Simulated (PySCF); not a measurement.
```json
{"atom": "C", "x (Å)": "3.2482", "y (Å)": "-0.3017", "z (Å)": "-0.2065"}
{"atom": "C", "x (Å)": "2.0886", "y (Å)": "0.2977", "z (Å)": "0.1646"}
{"atom": "O", "x (Å)": "0.9297", "y (Å)": "-0.2769", "z (Å)": "-0.1809"}
{"atom": "C", "x (Å)": "-0.2562", "y (Å)": "0.1999", "z (Å)": "0.1166"}
{"atom": "F", "x (Å)": "-0.2716", "y (Å)": "1.3176", "z (Å)": "0.7995"}
{"atom": "C", "x (Å)": "-1.3878", "y (Å)": "-0.4483", "z (Å)": "-0.2736"}
{"atom": "C", "x (Å)": "-2.8029", "y (Å)": "0.0203", "z (Å)": "0.0204"}
{"atom": "F", "x (Å)": "-3.4474", "y (Å)": "0.2018", "z (Å)": "-1.1296"}
{"atom": "F", "x (Å)": "-3.4371", "y (Å)": "-0.9237", "z (Å)": "0.7115"}
{"atom": "F", "x (Å)": "-2.8513", "y (Å)": "1.1479", "z (Å)": "0.7097"}
{"atom": "H", "x (Å)": "3.2477", "y (Å)": "-1.2251", "z (Å)": "-0.7693"}
{"atom": "H", "x (Å)": "4.1995", "y (Å)": "0.1357", "z (Å)": "0.0560"}
{"atom": "H", "x (Å)": "2.0599", "y (Å)": "1.2259", "z (Å)": "0.7319"}
{"atom": "H", "x (Å)": "-1.3200", "y (Å)": "-1.3717", "z (Å)": "-0.8371"}
```

Geometry: GFN2-xTB.

Level of theory: PySCF, UKS B3LYP, pcH-1 on C F H O, non-relativistic, mean-field spin-orbit, GIAO.

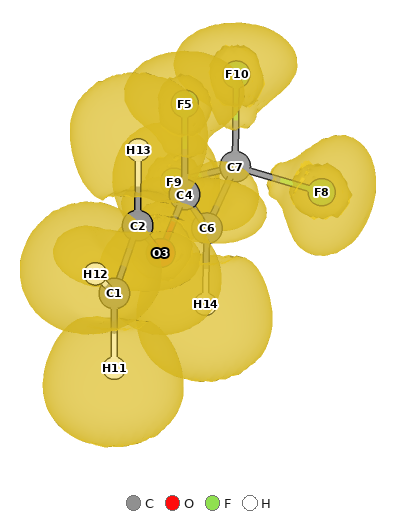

C5H4F4O (SMILES [CH2+][CH]O/C(F)=C/C(F)(F)F) (charge +1, doublet). Isosurface of the ELF at 0.75 (yellow), seen at an oblique angle. Core shells and regions of very low density are left out.

Question: What do the ELF domains correspond to?

Answer: The surface consists of three regions between bonded C–C atoms (shared pairs), four regions around hydrogen nuclei, four regions on F in which the atom's valence shell and bonds are merged and one region on O in which the atom's valence shell and bonds are merged.

Values along some short contacts:
C–F (1.31 Å): the ELF peaks at about 0.85 between the atoms: a polar covalent bond. C–O (1.31 Å): the ELF peaks at about 0.90 between the atoms; a polar covalent bond.

The PySCF run behind this (14 atoms in its input) took 3.5 min of wall time on one thread of Intel Xeon at 2.5 GHz, with a peak memory of 0.97 GiB. The host was shared with other jobs.
